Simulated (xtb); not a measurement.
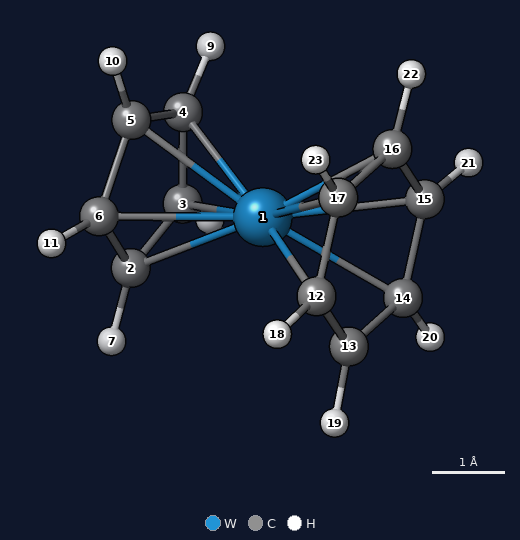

The structure as given in the input (ball-and-stick view, seen at a tilt; atoms are numbered from 1 in the order of the input). Sticks mark near contacts. Bond lengths as drawn: C–C 1.42 Å, C–H 1.09 Å and C–W 2.27 to 2.28 Å.

Energy and gradient calculation of C₁₁H₁₁W

System: C₁₁H₁₁W (WCp(C6H6)), multiplicity 2.
Method: GFN1-xTB (xtb 6.7.1).

The geometry was optimised with GFN1-xTB.

Log:
```
* xtb version 6.7.1
   ID    Z sym.   atoms
    1   74 W      1
    2    6 C      2-6, 12-17
    3    1 H      7-11, 18-23

           -------------------------------------------------
          |                Calculation Setup                |
           -------------------------------------------------

          program call               : xtb input.xyz --acc 100 -u 1 --gfn 1 --grad -P 1
          coordinate file            : input.xyz
          omp threads                :                     1

           -------------------------------------------------
          |                 G F N 1 - x T B                 |
           -------------------------------------------------

      * Hamiltonian:
        H0-scaling (s, p, d)           1.850000    2.250000    2.000000
        zeta-weighting                 0.000000
      * Dispersion:
        s8                             2.400000
        a1                             0.630000
        a2                             5.000000
        s9                             0.000000
      * Repulsion:
        kExp                           1.500000
        rExp                           1.000000
      * Coulomb:
        alpha                          2.000000
        third order                    atomic
        anisotropic                    false
      * Halogen bond correction:
        rad-scale                      1.300000
        damping                        0.440000

          ...................................................
          :                      SETUP                      :
          :.................................................:
          :  # basis functions                  76          :
          :  # atomic orbitals                  75          :
          :  # shells                           47          :
          :  # electrons                        61          :
          :  # halogen bonds                     0          :
          :  max. iterations                   250          :
          :  Hamiltonian                  GFN1-xTB          :
          :  restarted?                      false          :
          :  GBSA solvation                  false          :
          :  PC potential                    false          :
          :  electronic temp.          300.0000000     K    :
          :  accuracy                  100.0000000          :
          :  -> integral cutoff          0.2000000E+02      :
          :  -> integral neglect         0.1000000E-05      :
          :  -> SCF convergence          0.1000000E-03 Eh   :
          :  -> wf. convergence          0.2000000E-02 e    :
          :  Broyden damping             0.4000000          :
          :  net charge                          0          :
          :  unpaired electrons                  1          :
          ...................................................

 iter      E             dE          RMSdq      gap      omega  full diag
   1    -31.7860442 -0.317860E+02  0.108E+01    2.88       0.0  T
   2    -31.8464049 -0.603607E-01  0.634E+00    1.96       1.0  T
   3    -31.8413775  0.502739E-02  0.105E+00    2.13       1.0  T
   4    -31.8480995 -0.672205E-02  0.215E-01    1.93       1.0  T
   5    -31.8496682 -0.156863E-02  0.410E-02    2.03       1.0  T
   6    -31.8497001 -0.319312E-04  0.347E-03    2.01       6.0  T
   7    -31.8497002 -0.136693E-06  0.188E-03    2.01      11.1  T

   *** convergence criteria satisfied after 7 iterations ***

         #    Occupation            Energy/Eh            Energy/eV
      -------------------------------------------------------------
         1        2.0000           -0.6711925             -18.2641
       ...           ...                  ...                  ...
        25        2.0000           -0.4522724             -12.3070
        26        2.0000           -0.4522718             -12.3069
        27        2.0000           -0.4136244             -11.2553
        28        2.0000           -0.4136232             -11.2553
        29        2.0000           -0.3653440              -9.9415
        30        2.0000           -0.3653383              -9.9414
        31        1.0000           -0.3100920              -8.4380 (HOMO)
        32                         -0.2361282              -6.4254 (LUMO)
        33                         -0.2361199              -6.4251
        34                         -0.1593476              -4.3361
        35                         -0.1593130              -4.3351
        36                         -0.1524899              -4.1495
       ...                                ...                  ...
        75                          3.6631053              99.6782
      -------------------------------------------------------------
                  HL-Gap            0.0739637 Eh            2.0127 eV
             Fermi-level           -0.3052549 Eh           -8.3064 eV

 SCC (total)                   0 d,  0 h,  0 min,  0.074 sec
 SCC setup                      ...        0 min,  0.000 sec (  0.482%)
 Dispersion                     ...        0 min,  0.000 sec (  0.305%)
 classical contributions        ...        0 min,  0.000 sec (  0.101%)
 integral evaluation            ...        0 min,  0.015 sec ( 20.704%)
 iterations                     ...        0 min,  0.014 sec ( 19.000%)
 molecular gradient             ...        0 min,  0.042 sec ( 57.529%)
 printout                       ...        0 min,  0.001 sec (  1.832%)

         :::::::::::::::::::::::::::::::::::::::::::::::::::::
         ::                     SUMMARY                     ::
         :::::::::::::::::::::::::::::::::::::::::::::::::::::
         :: total energy             -31.351510276683 Eh    ::
         :: gradient norm              0.000036200727 Eh/a0 ::
         :: HOMO-LUMO gap              2.012655825628 eV    ::
         ::.................................................::
         :: SCC energy               -31.849700223798 Eh    ::
         :: -> electrostatic           0.002380037947 Eh    ::
         :: repulsion energy           0.511271222289 Eh    ::
         :: dispersion energy         -0.013081275174 Eh    ::
         :: halogen bond corr.         0.000000000000 Eh    ::
         :: add. restraining           0.000000000000 Eh    ::
         :: total charge               0.000000000000 e     ::
         :::::::::::::::::::::::::::::::::::::::::::::::::::::

           -------------------------------------------------
          |                Property Printout                |
           -------------------------------------------------

    * Orbital Energies and Occupations

         #    Occupation            Energy/Eh            Energy/eV
      -------------------------------------------------------------
         1        2.0000           -0.6711925             -18.2641
       ...           ...                  ...                  ...
        19        2.0000           -0.4946788             -13.4609
        20        2.0000           -0.4946778             -13.4609
        21        2.0000           -0.4837456             -13.1634
        22        2.0000           -0.4837420             -13.1633
        23        2.0000           -0.4715588             -12.8318
        24        2.0000           -0.4715584             -12.8318
        25        2.0000           -0.4522724             -12.3070
        26        2.0000           -0.4522718             -12.3069
        27        2.0000           -0.4136244             -11.2553
        28        2.0000           -0.4136232             -11.2553
        29        2.0000           -0.3653440              -9.9415
        30        2.0000           -0.3653383              -9.9414
        31        1.0000           -0.3100920              -8.4380 (HOMO)
        32                         -0.2361282              -6.4254 (LUMO)
        33                         -0.2361199              -6.4251
        34                         -0.1593476              -4.3361
        35                         -0.1593130              -4.3351
        36                         -0.1524899              -4.1495
        37                         -0.1497262              -4.0743
        38                         -0.1497250              -4.0742
        39                         -0.1131149              -3.0780
        40                         -0.1131141              -3.0780
        41                         -0.1039813              -2.8295
        42                         -0.0930617              -2.5323
       ...                                ...                  ...
        75                          3.6631053              99.6782
      -------------------------------------------------------------
                  HL-Gap            0.0739637 Eh            2.0127 eV
             Fermi-level           -0.3052549 Eh           -8.3064 eV

  Mulliken/CM5 charges         n(s)   n(p)   n(d)
     1W     0.14873  0.60317   0.257  0.619  4.975
     2C    -0.06115 -0.15671   1.046  3.015  0.000
     3C    -0.06121 -0.15675   1.046  3.016  0.000
     4C    -0.06125 -0.15679   1.046  3.016  0.000
     5C    -0.06122 -0.15677   1.046  3.016  0.000
     6C    -0.06116 -0.15672   1.046  3.015  0.000
     7H     0.03953  0.09419   0.960  0.000  0.000
     8H     0.03953  0.09419   0.960  0.000  0.000
     9H     0.03953  0.09419   0.960  0.000  0.000
    10H     0.03953  0.09419   0.960  0.000  0.000
    11H     0.03953  0.09419   0.960  0.000  0.000
    12C    -0.04750 -0.14443   1.047  3.001  0.000
    13C    -0.04752 -0.14445   1.047  3.001  0.000
    14C    -0.04741 -0.14425   1.047  3.001  0.000
    15C    -0.04728 -0.14403   1.047  3.000  0.000
    16C    -0.04727 -0.14402   1.047  3.000  0.000
    17C    -0.04739 -0.14423   1.047  3.001  0.000
    18H     0.04066  0.09584   0.959  0.000  0.000
    19H     0.04066  0.09584   0.959  0.000  0.000
    20H     0.04066  0.09584   0.959  0.000  0.000
    21H     0.04066  0.09584   0.959  0.000  0.000
    22H     0.04067  0.09585   0.959  0.000  0.000
    23H     0.04066  0.09584   0.959  0.000  0.000

Wiberg/Mayer (AO) data.
largest (>0.10) Wiberg bond orders for each atom

 ---------------------------------------------------------------------------
     #   Z sym  total        # sym  WBO       # sym  WBO       # sym  WBO
 ---------------------------------------------------------------------------
     1  74 W    4.683 --    13 C    0.419    12 C    0.419    14 C    0.418
                            17 C    0.418    15 C    0.418    16 C    0.418
                             6 C    0.372     2 C    0.372     5 C    0.372
                             3 C    0.372     4 C    0.372
     2   6 C    3.989 --     3 C    1.284     6 C    1.284     7 H    0.945
                             1 W    0.372
     3   6 C    3.989 --     4 C    1.284     2 C    1.284     8 H    0.945
                             1 W    0.372
     4   6 C    3.989 --     3 C    1.284     5 C    1.284     9 H    0.945
                             1 W    0.372
     5   6 C    3.989 --     4 C    1.284     6 C    1.284    10 H    0.945
                             1 W    0.372
     6   6 C    3.989 --     5 C    1.284     2 C    1.284    11 H    0.945
                             1 W    0.372
     7   1 H    0.997 --     2 C    0.945
     8   1 H    0.997 --     3 C    0.945
     9   1 H    0.997 --     4 C    0.945
    10   1 H    0.997 --     5 C    0.945
    11   1 H    0.997 --     6 C    0.945
    12   6 C    3.993 --    17 C    1.272    13 C    1.272    18 H    0.949
                             1 W    0.419
    13   6 C    3.993 --    14 C    1.272    12 C    1.272    19 H    0.949
                             1 W    0.419
    14   6 C    3.993 --    15 C    1.273    13 C    1.272    20 H    0.949
                             1 W    0.418
    15   6 C    3.993 --    16 C    1.273    14 C    1.273    21 H    0.949
                             1 W    0.418
    16   6 C    3.993 --    15 C    1.273    17 C    1.273    22 H    0.949
                             1 W    0.418
    17   6 C    3.993 --    16 C    1.273    12 C    1.272    23 H    0.949
                             1 W    0.418
    18   1 H    0.998 --    12 C    0.949
    19   1 H    0.998 --    13 C    0.949
    20   1 H    0.998 --    14 C    0.949
    21   1 H    0.998 --    15 C    0.949
    22   1 H    0.998 --    16 C    0.949
    23   1 H    0.998 --    17 C    0.949
 ---------------------------------------------------------------------------

Topologies differ in total number of bonds
Writing topology from bond orders to xtbtopo.mol

 dipole moment from electron density (au)
     X       Y       Z
  -0.0002  -0.0006  -0.4301  total (Debye):    1.093

           -------------------------------------------------
          | TOTAL ENERGY              -31.351510276683 Eh   |
          | GRADIENT NORM               0.000036200727 Eh/α |
          | HOMO-LUMO GAP               2.012655825628 eV   |
           -------------------------------------------------

------------------------------------------------------------------------
------------------------------------------------------------------------
 total:
 *  cpu-time:     0 d,  0 h,  0 min,  0.096 sec
 * ratio c/w:     0.915 speedup
 SCF:
 *  cpu-time:     0 d,  0 h,  0 min,  0.066 sec
 * ratio c/w:     0.888 speedup
```

Standard error:
```
normal termination of xtb
```

The run was set up as follows.

Input (input.xyz):
```
23

W     -0.000929    -0.000782     0.074391
C      1.198258     0.103848     2.013553
C      0.466924    -1.114607     2.011056
C     -0.917888    -0.795592     2.007731
C     -1.042417     0.620036     2.008200
C      0.265439     1.175918     2.011793
H      2.274197     0.198450     2.118326
H      0.889285    -2.108925     2.113586
H     -1.733174    -1.504805     2.107213
H     -1.968991     1.175969     2.108067
H      0.507717     2.228648     2.114919
C      0.487720     1.334736    -1.700590
C      1.400775     0.250176    -1.699067
C      0.917945    -1.082699    -1.703774
C     -0.477618    -1.330947    -1.710031
C     -1.390441    -0.246640    -1.711552
C     -0.907932     1.086175    -1.706819
H      0.858010     2.356999    -1.734950
H      2.471246     0.440718    -1.732370
H      1.618187    -1.914364    -1.740253
H     -0.847675    -2.353074    -1.750740
H     -2.460633    -0.437122    -1.753306
H     -1.608005     1.917883    -1.745396
```

Launch command:
```bash
xtb input.xyz --acc 100 -u 1 --gfn 1 --grad -P 1 > xtb.out 2> xtb.err
```

Results in brief:

```json
{"quantity": "outcome", "value": "converged"}
{"quantity": "electrons treated", "value": "61"}
{"quantity": "total energy", "value": "−31.351510 hartree"}
{"quantity": "dispersion energy", "value": "−0.013081 hartree"}
{"quantity": "basis functions", "value": "76"}
{"quantity": "largest force", "value": "0.001 eV/Å"}
{"quantity": "dipole moment", "value": "1.09 D"}
{"quantity": "hardware", "value": "1 thread of Intel Xeon @ 2.50GHz (Skylake/Cascade Lake), 189 GiB of memory available, shared host"}
{"quantity": "peak memory", "value": "0.071 GiB"}
```

Remarks:

Settings noted for this run: method = gfn1-xtb; task = gradient; x = {"accuracy": 100}; geo = {"prev": "A"}. These settings are looser than, or depart from, a standard set-up, so the numbers are not reference values for this system. Also noted for this run: no spin polarisation: high-spin states lie too high.
